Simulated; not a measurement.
# Zn(0001) / 5.25 Å vacuum / Zn(0001) under bias, part 2 of 2

How does Zn(0001) / 5.25 Å vacuum / Zn(0001) conduct as the bias rises, and where does the voltage fall?

unnamed code; plane-wave DFT, PBE, PAW files; density and current solved under bias between two reservoirs (Landauer), atoms on ideal sites; PAW set soft_1 (the session's first sound run).

So far. Step 2 (Under bias): The biased cycles converged, and the potential of a lead differs from one period to the next by at most 59 meV, more than the few hundredths of an eV wanted.

## Step 4: The same junction, with changed settings: output.current_voltage.fermi_cutoff = 16

A repeat with a changed input, to see how far the result depends on it.

This step: plane-wave DFT, PBE, PAW files; density and current solved under bias between two reservoirs (Landauer), atoms on ideal sites; changed: output.current_voltage.fermi_cutoff = 16; PAW set soft_1.

input.yaml reads:

```yaml
crystal:
  lattice:
    - [2.6648, 0.0, 0.0]
    - [-1.3324, 2.307784496, 0.0]
    - [0.0, 0.0, 63.7703]
  atoms:
    - { symbol: Zn, position: [0.3333333333, 0.6666666667, 0.1097689677] }
    - { symbol: Zn, position: [0.6666666667, 0.3333333333, 0.1485542643] }
    - { symbol: Zn, position: [0.3333333333, 0.6666666667, 0.1873395609] }
    - { symbol: Zn, position: [0.6666666667, 0.3333333333, 0.2261248575] }
    - { symbol: Zn, position: [0.3333333333, 0.6666666667, 0.2649101541] }
    - { symbol: Zn, position: [0.6666666667, 0.3333333333, 0.3036954507] }
    - { symbol: Zn, position: [0.3333333333, 0.6666666667, 0.3424807473] }
    - { symbol: Zn, position: [0.6666666667, 0.3333333333, 0.3812660439] }
    - { symbol: Zn, position: [0.3333333333, 0.6666666667, 0.4200513405] }
    - { symbol: Zn, position: [0.6666666667, 0.3333333333, 0.4588366371] }
    - { symbol: Zn, position: [0.6666666667, 0.3333333333, 0.5411633629] }
    - { symbol: Zn, position: [0.3333333333, 0.6666666667, 0.5799486595] }
    - { symbol: Zn, position: [0.6666666667, 0.3333333333, 0.6187339561] }
    - { symbol: Zn, position: [0.3333333333, 0.6666666667, 0.6575192527] }
    - { symbol: Zn, position: [0.6666666667, 0.3333333333, 0.6963045493] }
    - { symbol: Zn, position: [0.3333333333, 0.6666666667, 0.7350898459] }
    - { symbol: Zn, position: [0.6666666667, 0.3333333333, 0.7738751425] }
    - { symbol: Zn, position: [0.3333333333, 0.6666666667, 0.8126604391] }
    - { symbol: Zn, position: [0.6666666667, 0.3333333333, 0.8514457357] }
    - { symbol: Zn, position: [0.3333333333, 0.6666666667, 0.8902310323] }
kpoints:
  mp_grid: { grid: [8, 8, 1] }
hamiltonian:
  xc: pbe
  pseudopotentials: { kind: paw, paw: { folder: soft_1 } }
scf:
  occupations: { method: fermi_dirac, width: 0.1 }
  max_iter: 80
output:
  current_voltage:
    leads: [[4, 6], [14, 16]]
    bias: [0.3, 0.6, 1.0, 1.5, 2.0]
    kmesh: [24, 24]
    de: 0.036
    electrode_ends: [9, 10]
    fermi_cutoff: 16
  write_potential: true
  write_density: true
  volumetric_format: npy
```

On the command line:

```bash
dft run input.yaml --threads 4 --pin off --max-ram 15360MiB --backend cpu --events-out ev --progress --plain --runs-dir out
```

Numbers of over 12 decimals in the logs are rounded to 6 here.

The program printed:

```text
[...]
Crystal: 20 atoms, lattice volume = 392.174 Å³
Basis set: ecut = 420 eV, 7803 PW (Γ)
Bands: 144, of which v1, the nominal top of the filled ones, is band 120 counted from 1 (119 counted from 0)
Symmetry: 12 space group operations
[...]
k-points: 10 of 64 (time reversal used)
[...]
SCF iter   1: F=—  HF=-66381.905837 eV  |F-HF|=—  |Δ(HF+E_count)|=         —  Δρ=4.79e-2  dr2=7.80e0  ethr=3.10e-3  ⟨swp⟩=10.0  Hψ=7613  notcnv=0  defer=50
[...]
SCF iter  10: F=-66379.882735 eV  HF=-66379.882735 eV  |F-HF|=1.50e-8  |Δ(HF+E_count)|=   8.36e-8  Δρ=2.00e-6  dr2=3.06e-8  ethr=4.17e-11  ⟨swp⟩=3.5  Hψ=3857  notcnv=0
SCF 1 converged in 10 iterations: F = -66379.882735 eV  dr2 = 3.06e-8
[...]
bias +0 V, iteration  1: dr2 6.73e-2 eV, mean Fermi level 7.5225 eV
bias +0 V, iteration  2: dr2 1.07e-3 eV, mean Fermi level 7.5168 eV
bias +0 V, iteration  3: dr2 5.81e-4 eV, mean Fermi level 7.5187 eV
bias +0 V, iteration  4: dr2 8.05e-5 eV, mean Fermi level 7.5184 eV
bias +0 V, iteration  5: dr2 5.32e-6 eV, mean Fermi level 7.5181 eV
bias +0 V, iteration  6: dr2 3.33e-7 eV, mean Fermi level 7.5180 eV
bias +0 V, iteration  7: dr2 5.71e-8 eV, mean Fermi level 7.5180 eV
bias +0.3 V, iteration  1: dr2 2.19e1 eV, mean Fermi level 7.5369 eV
bias +0.3 V, iteration  2: dr2 4.00e0 eV, mean Fermi level 7.5194 eV
bias +0.3 V, iteration  3: dr2 1.86e-2 eV, mean Fermi level 7.5185 eV
bias +0.3 V, iteration  4: dr2 1.09e-4 eV, mean Fermi level 7.5181 eV
bias +0.3 V, iteration  5: dr2 1.12e-5 eV, mean Fermi level 7.5179 eV
bias +0.3 V, iteration  6: dr2 1.36e-6 eV, mean Fermi level 7.5180 eV
bias +0.3 V, iteration  7: dr2 6.28e-7 eV, mean Fermi level 7.5180 eV
bias +0.3 V, iteration  8: dr2 2.07e-8 eV, mean Fermi level 7.5180 eV
bias +0.6 V, iteration  1: dr2 9.15e-5 eV, mean Fermi level 7.5182 eV
bias +0.6 V, iteration  2: dr2 1.18e-5 eV, mean Fermi level 7.5185 eV
bias +0.6 V, iteration  3: dr2 2.51e-7 eV, mean Fermi level 7.5187 eV
bias +0.6 V, iteration  4: dr2 1.52e-7 eV, mean Fermi level 7.5187 eV
bias +0.6 V, iteration  5: dr2 8.44e-9 eV, mean Fermi level 7.5187 eV
bias +1 V, iteration  1: dr2 1.52e-4 eV, mean Fermi level 7.5197 eV
bias +1 V, iteration  2: dr2 4.50e-5 eV, mean Fermi level 7.5198 eV
bias +1 V, iteration  3: dr2 5.46e-6 eV, mean Fermi level 7.5197 eV
bias +1 V, iteration  4: dr2 2.36e-7 eV, mean Fermi level 7.5198 eV
bias +1 V, iteration  5: dr2 7.85e-8 eV, mean Fermi level 7.5197 eV
bias +1.5 V, iteration  1: dr2 1.93e-4 eV, mean Fermi level 7.5210 eV
bias +1.5 V, iteration  2: dr2 1.94e-5 eV, mean Fermi level 7.5203 eV
bias +1.5 V, iteration  3: dr2 8.57e-7 eV, mean Fermi level 7.5201 eV
bias +1.5 V, iteration  4: dr2 2.31e-7 eV, mean Fermi level 7.5200 eV
bias +1.5 V, iteration  5: dr2 4.11e-8 eV, mean Fermi level 7.5200 eV
bias +2 V, iteration  1: dr2 4.88e-4 eV, mean Fermi level 7.5204 eV
bias +2 V, iteration  2: dr2 6.51e-5 eV, mean Fermi level 7.5198 eV
bias +2 V, iteration  3: dr2 9.09e-7 eV, mean Fermi level 7.5195 eV
bias +2 V, iteration  4: dr2 1.22e-7 eV, mean Fermi level 7.5194 eV
bias +2 V, iteration  5: dr2 7.46e-8 eV, mean Fermi level 7.5194 eV
transmission: 254 of 2440 steps passed
transmission: 494 of 2440 steps passed
[...]
transmission: 2440 of 2440 steps passed
[...]
SCF converged after 10 iterations
Free energy (F): -66379.882735 eV
[...]
Internal energy: -66379.673709 eV  (E = F + TS)
E sigma→0 (E₀):  -66379.778222 eV
Entropy (-TS):   -0.209026 eV (-10.451 meV/atom)
Fermi energy:    7.524580 eV
[...]
--- Band table (eV; the first three rows and the last of 10) ---
  k-point 0: bands = [... 116 lower, 2.5987, 2.6259, 3.7295, 3.7871, 4.5371, 4.6106, 5.9778, 6.0637, ... 20 higher]
  k-point 1: bands = [... 116 lower, 3.0517, 3.0788, 4.1131, 4.1579, 5.1602, 5.2251, 6.4415, 6.5345, ... 20 higher]
  k-point 2: bands = [... 116 lower, 4.2560, 4.2806, 5.2192, 5.2465, 6.8136, 6.8681, 7.8452, 7.9495, ... 20 higher]
  k-point 9: bands = [... 116 lower, 7.7884, 7.7942, 7.7943, 7.8029, 8.9273, 8.9341, 8.9510, 8.9584, ... 20 higher]
--- Current–voltage curve ---
[...]
electrodes : end at 29.26 and 34.51 Å
  density    : 178 bands, filled at a thermal energy of 1.000e-1 eV; current at 300 K
[...]
At 0 V the conductance is 1.8908e-6 S, 3.0745e13 S/m².
```

Wall time 12 min (4 threads of Arm Neoverse V1, shared host); peak memory 1.8 GiB; 44 min of CPU time.

Cell area 6.150 Å². The current through one cell, I by bias:

```csv
bias (V),"current through one cell, I (μA)"
0.000,0
0.300,0.550
0.600,1.06
1.000,1.69
1.500,2.49
2.000,3.40
```

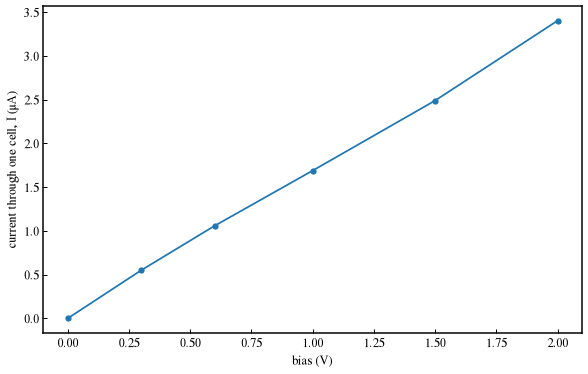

Current through one cell, I against bias.

Curves for up to five of the biases; the window between the two Fermi levels is ±V/2. Table of transmission per spin, zone mean by energy, zero at the mean Fermi level; read off at these points:

```csv
energy (eV),0 V,0.3 V,0.6 V,1.5 V,2 V
-1.25,-,-,-,-,0.00831
-1.00,-,-,-,0.00956,0.00966
-0.75,-,-,-,0.0118,0.0110
-0.50,-,0.0167,0.0163,0.0138,0.0139
-0.25,0.0205,0.0195,0.0190,0.0163,0.0167
0.00,0.0244,0.0235,0.0223,0.0205,0.0196
0.25,0.0284,0.0278,0.0274,0.0246,0.0249
0.50,-,0.0327,0.0319,0.0302,0.0295
0.75,-,-,-,0.0360,0.0353
1.00,-,-,-,0.0422,0.0415
1.25,-,-,-,-,0.0490
```

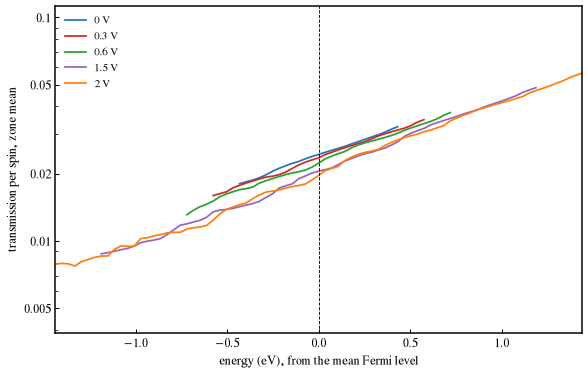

Transmission per spin, zone mean, plotted against energy.

Open channels of the leads at 0 V, zone mean against energy, zero at the Fermi level:

```csv
energy (eV),channels left,channels right
-0.432,0.752,0.752
-0.360,0.773,0.773
-0.288,0.773,0.773
-0.216,0.710,0.710
-0.180,0.710,0.710
-0.108,0.710,0.710
-0.036,0.679,0.679
0.000,0.658,0.658
0.036,0.637,0.637
0.108,0.627,0.627
0.180,0.623,0.623
0.216,0.602,0.602
0.288,0.616,0.616
0.360,0.689,0.689
0.432,0.731,0.731
```

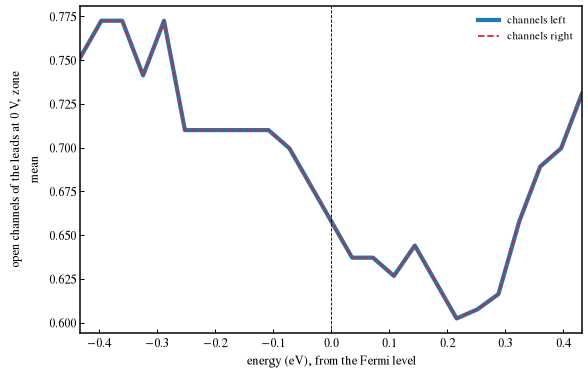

Open channels of the leads at 0 V, zone mean against energy.

The Hartree potential energy less that at 0 V, planar mean by z:

```csv
z (Å),0.3 V (eV),0.6 V (eV),1 V (eV),1.5 V (eV),2 V (eV)
0,-0.00288,-0.00868,-0.0143,-0.0174,-0.0200
10,0.151,0.302,0.501,0.752,1.00
20,0.148,0.296,0.494,0.740,0.986
30,0.144,0.289,0.482,0.723,0.964
40,-0.149,-0.297,-0.495,-0.743,-0.993
50,-0.149,-0.298,-0.497,-0.747,-0.998
60,-0.107,-0.219,-0.368,-0.551,-0.728
```

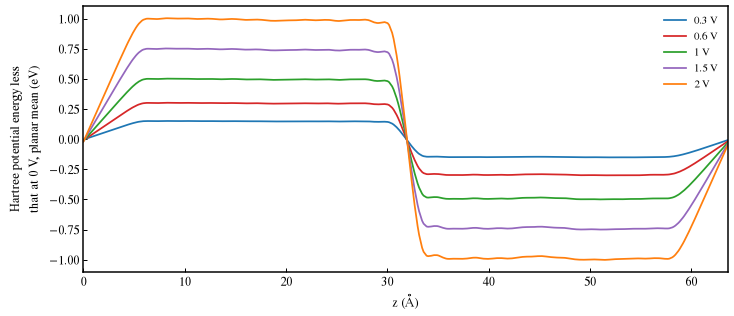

Hartree potential energy less that at 0 V, planar mean, plotted against z.

The conductance at 0 V is unchanged within 0.05 %.

## Step 5: Summary of results

```
conductance at 0 V       : 3.1e13 S/m²
current density at 0.3 V : 8.95e12 A/m²
current density at 0.6 V : 1.72e13 A/m²
current density at 1 V   : 2.75e13 A/m²
current density at 1.5 V : 4.05e13 A/m²
current density at 2 V   : 5.53e13 A/m²
voltage drop at 2 V      : 1.97 V
```

What this shows: The junction passes 5.5e13 A/m² at 2 V and has a conductance of 3.1e13 S/m² at 0 V. With 0.024 G0 per surface cell the junction is in the tunnelling regime. 98.6 % of the bias falls between the cuts in the two leads at 2 V, the rest at the reservoirs. I/V changes by a factor of 0.93 from 0.3 to 2 V: the curve is close to ohmic. At such a bias the atoms are still frozen at their places and the functional is that of the ground state; both are approximations. The leads' potential fails to repeat by up to 59 meV, more than the few hundredths of an eV wanted. On every other k-point the current differs by up to 3.0 % (at 0.6 V), a sign, though no proof, that the mesh serves.

[Logs are printed without paths, hosts, clocks, repeated set-up lines and the standing remarks that a program may print on its own settings, such as how far it seeks lower states.]

[Hosts, paths, dates, database ids (printed as entryN), source tags and the programs' standing remarks are cut or masked in the printed files.]
